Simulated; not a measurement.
**CH3AlOS: density, localisation and related maps**

Input

```
crystal:
  periodic: [false, false, false]
  atoms:
    - {symbol: C, position_ang: [0.858103, -0.084772, -0.366140]}
    - {symbol: Al, position_ang: [-0.916000, 0.714859, -0.013344]}
    - {symbol: O, position_ang: [1.351832, -0.514846, 0.880817]}
    - {symbol: S, position_ang: [0.052051, -1.519060, 0.426710]}
    - {symbol: H, position_ang: [-1.963702, 0.624643, -1.199327]}
    - {symbol: H, position_ang: [-1.077296, 1.531929, 1.327078]}
    - {symbol: H, position_ang: [1.498105, -0.372458, -1.200483]}
basis:
  gaussian: {orbitals: def2-TZVPP}
hamiltonian: {xc: pbe0, dispersion: d4}
output: {orbitals: {seedname: orbitals}}
```

Command:

```sh
dft run in.yaml --threads 2 --pin off --events-out ev --progress --plain --max-ram 4352MiB
```

Geometry: PBE0-D4/def2-TZVP.

Theory: RKS PBE0-D4/def2-TZVPP.

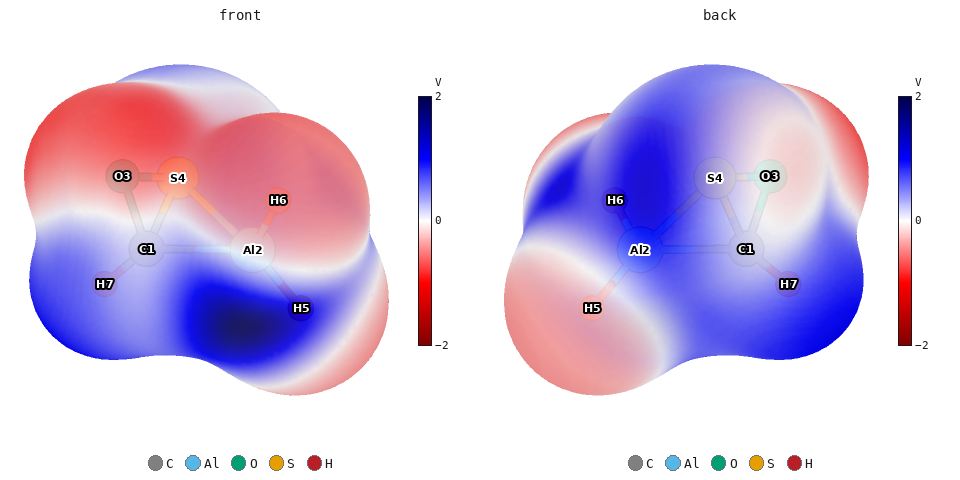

Figure 1. The electrostatic potential painted on the density surface at 0.001 e/bohr³, seen from the front and from behind; red is negative and blue positive.

Question: Describe the electrostatic potential map.

Answer: The most negative region (about −0.8 V) lies over O3, the most positive (about +1.8 V) over Al2.

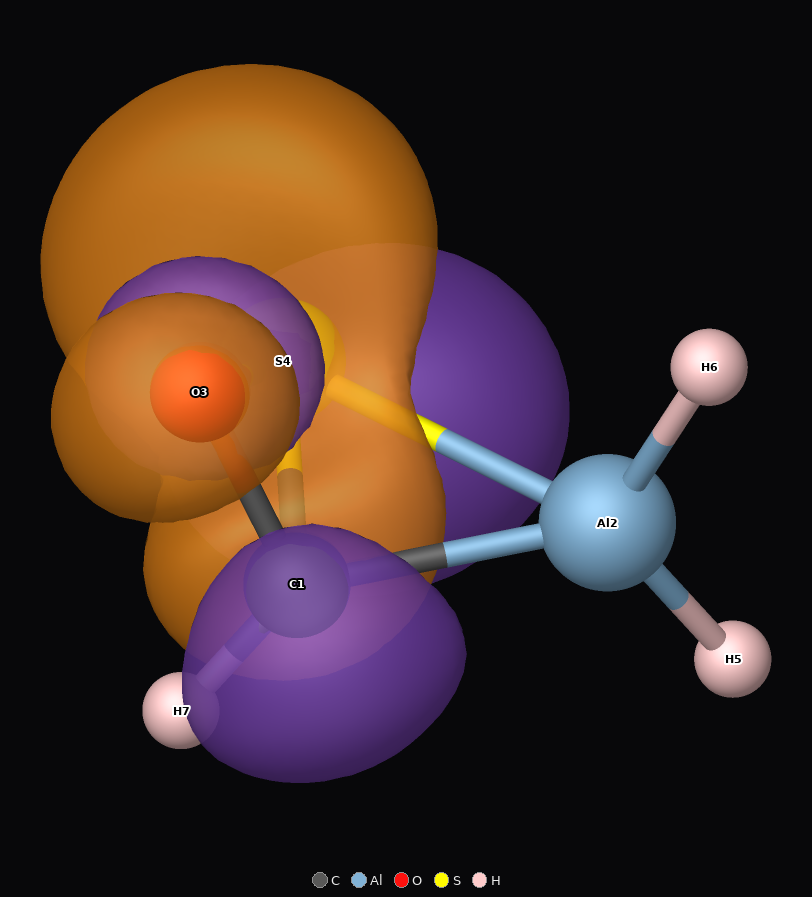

Figure 2. The LUMO at ±0.1 Å⁻³ᐟ² (orange and purple are the two phases), seen at a tilt.

Question: Where does this orbital lie, and at what energy?

Answer: Its weight (Hirshfeld) is mainly on S4 (about 50 %), O3 (about 25 %) and C1 (about 15 %). Its energy is −2.02 eV.

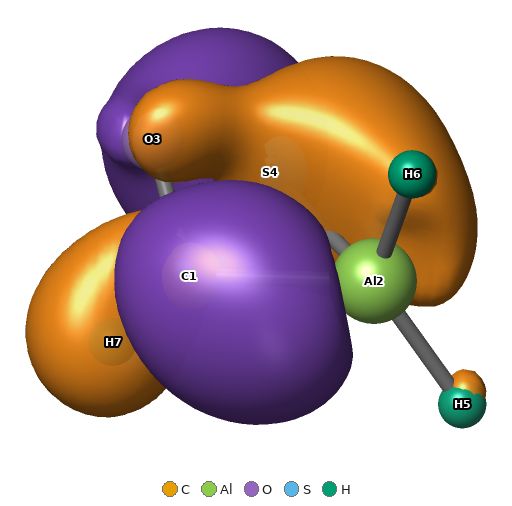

Figure 3. The HOMO−1 at ±0.08 Å⁻³ᐟ² (orange and purple are the two phases), seen at a tilt.

Question: Where does this orbital lie, and at what energy?

Answer: It lies mainly on S4 (about 40 %), C1 (about 30 %) and Al2 (about 15 %); π-antibonding (π*) across S4–C1. Its energy is −8.07 eV.

The PBE0-D4/def2-TZVPP run behind this (7 atoms in its input) needed 3 s of wall time on 2 threads of Arm Neoverse V2. The host was shared, so the time is rough. The program was a development build.
